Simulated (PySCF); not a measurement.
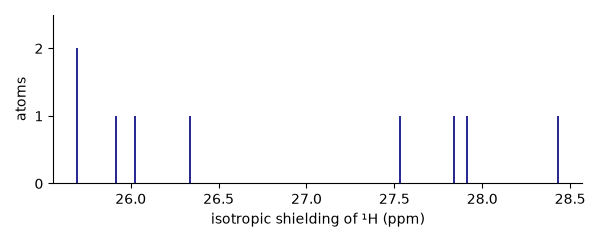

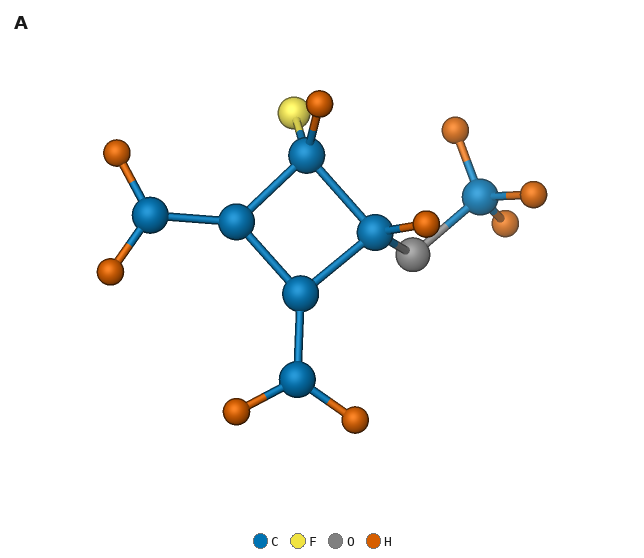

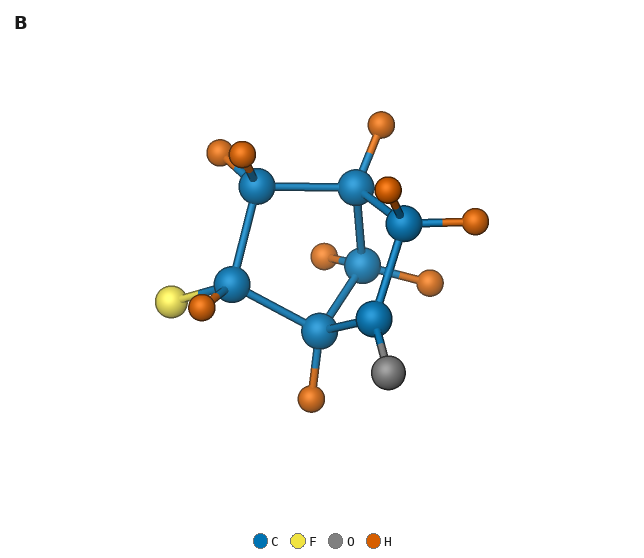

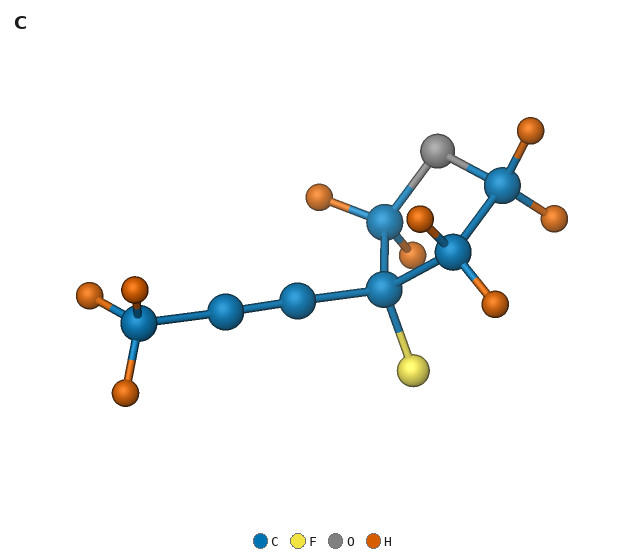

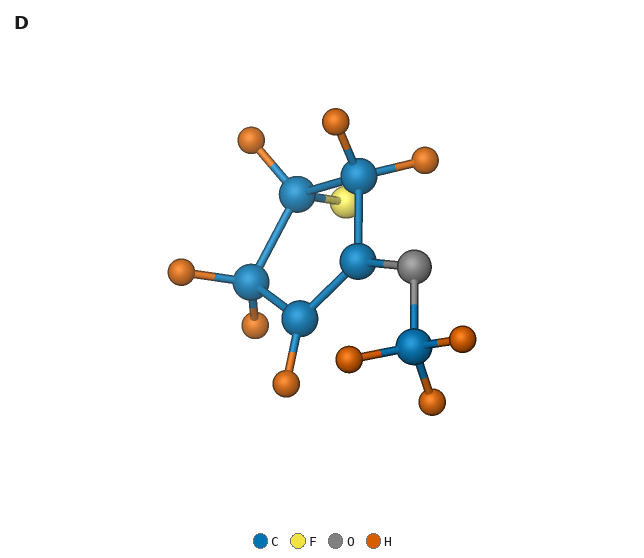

The sticks are computed shieldings of one of the molecules, for one fixed geometry (GFN2-xTB) with near-equal lines merged to their mean. Low shielding means a high chemical shift. Method: GIAO PBE0/pcSseg-1 NMR shielding, non-relativistic, gas phase (PySCF 2.14.0).

### Which molecule gives this pattern?

A, `C=C1C(=C)[C@H](F)[C@@H]1OC`. Its 9 H atoms give lines at 25.70 (2 atoms), 25.91, 26.02, 26.34, 27.53, 27.84, 27.91, 28.43 ppm.

Run times: 4 timed runs behind this (PBE0/pcSseg-1 NMR shielding; inputs of 17 to 18 atoms) took 20 to 33 s of wall time each, on one thread of Arm Neoverse V1 or Arm Neoverse V2. The hosts were shared with other jobs, which can slow a run.
